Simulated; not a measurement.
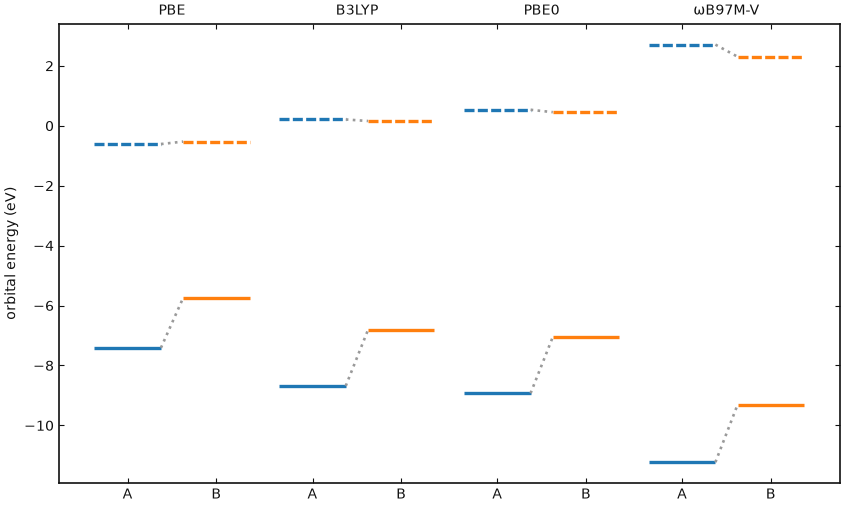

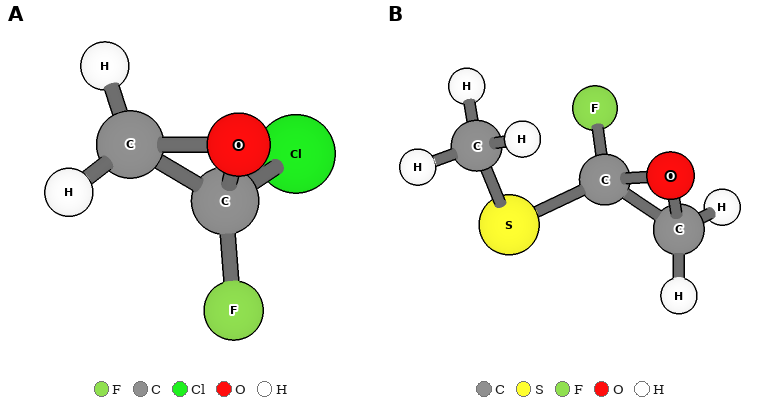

One change: A, C₂H₂ClFO (SMILES F[C@@]1(Cl)CO1), becomes B, C₃H₅FOS (SMILES CS[C@]1(F)CO1). Cl on C is replaced by CH₃S (bound through S). HOMO (solid) and LUMO (dashed) computed in def2-TZVPP at PBE0-D4/def2-TZVP geometries, both minima by their frequencies, gas phase. Empty levels above zero depend strongly on the basis.

> What does the change do to HOMO and LUMO?

PBE: the HOMO rises by 1.67 eV, the LUMO rises by 0.08 eV, and the separation goes from 6.80 to 5.22 eV. B3LYP: the HOMO rises by 1.86 eV, the LUMO falls by 0.05 eV, and the separation goes from 8.89 to 6.98 eV. PBE0: the HOMO rises by 1.88 eV, the LUMO falls by 0.08 eV, and the separation goes from 9.46 to 7.50 eV. ωB97M-V: the HOMO rises by 1.92 eV, the LUMO falls by 0.40 eV, and the separation goes from 13.93 to 11.61 eV.

> Do the functionals agree on the effect?

Not on every direction; the HOMO shift lies between 1.67 and 1.92 eV and the LUMO shift between −0.40 and 0.08 eV, while the separations themselves differ by up to 7.1 eV between functionals.

Note: one conformer of each flexible molecule.
